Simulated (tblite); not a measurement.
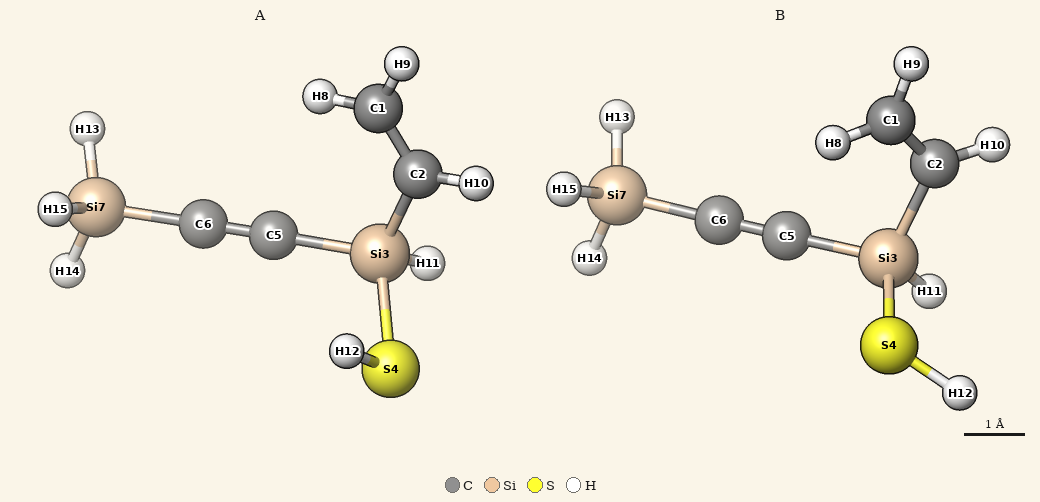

Two geometries of C4H8SSi2, drawn at one scale. One is the start of a relaxation, the other its converged end. A ball-and-stick model, seen at a tilt.

Theory: tblite, GFN2-xTB geometry optimisation, gas phase. 

Q: Which one is relaxed?

A: Structure A is the relaxed one. The atom that moves furthest after the best rigid fit is H12 (1.73 Å). By element the largest moves are H 1.73 Å, S 1.02 Å, C 0.38 Å, Si 0.33 Å. Some distances before and after: S4–H12 1.429 → 1.324 Å, C6–Si7 1.831 → 1.852 Å, C2–Si3 1.863 → 1.883 Å, Si3–S4 2.152 → 2.172 Å. Among the angles between lasting bonds that change: Si3–S4–H12 110.7° → 96.5°, C1–C2–Si3 115.6° → 124.2°, S4–Si3–H11 108.8° → 103.1°. Groups turn about Si3–S4 by about 150°, C2–Si3 by about 55°. The energy falls by 8.85 kcal/mol in 211 geometry steps. Cost: 5.6 s on 1 thread of Intel(R) Xeon(R) Processor @ 2.50GHz, on a shared host.
